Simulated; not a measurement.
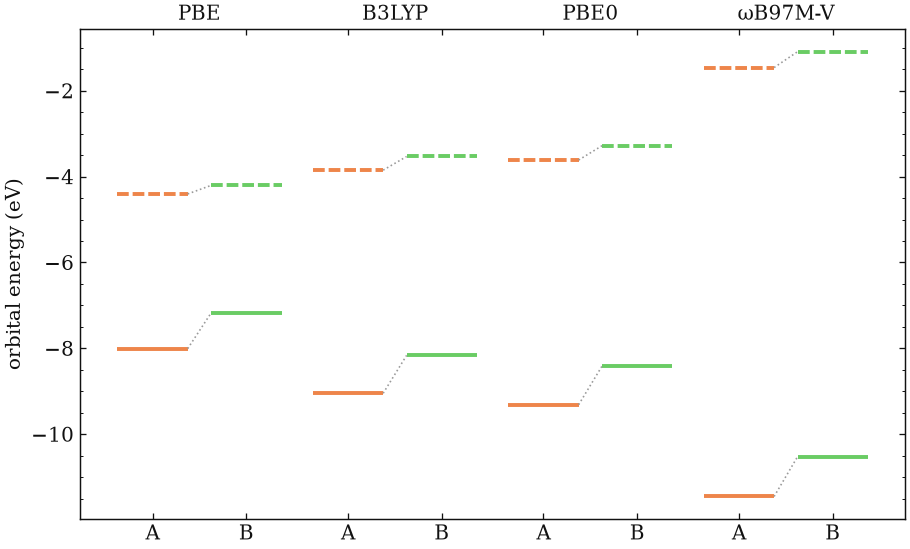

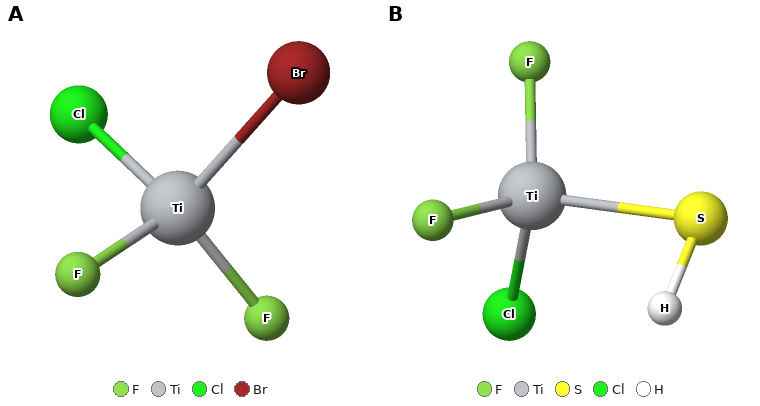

One change: A, TiBrClF₂ (SMILES [F][Ti]([F])([Cl])[Br]), becomes B, TiHSClF₂ (SMILES [F][Ti]([F])([SH])[Cl]). Br on Ti is replaced by SH. HOMO (solid) and LUMO (dashed) computed in def2-TZVPP at PBE0-D4/def2-TZVP geometries, both minima by their frequencies, gas phase.

Q: What does the change do to HOMO and LUMO?

A: PBE: the HOMO rises by 0.83 eV, the LUMO rises by 0.20 eV, and the separation goes from 3.60 to 2.97 eV. B3LYP: the HOMO rises by 0.88 eV, the LUMO rises by 0.32 eV, and the separation goes from 5.20 to 4.63 eV. PBE0: the HOMO rises by 0.90 eV, the LUMO rises by 0.33 eV, and the separation goes from 5.70 to 5.13 eV. ωB97M-V: the HOMO rises by 0.93 eV, the LUMO rises by 0.37 eV, and the separation goes from 9.99 to 9.43 eV.

Q: Do the functionals agree on the effect?

A: They agree on the direction for both levels; the HOMO shift lies between 0.83 and 0.93 eV and the LUMO shift between 0.20 and 0.37 eV, while the separations themselves differ by up to 6.5 eV between functionals.
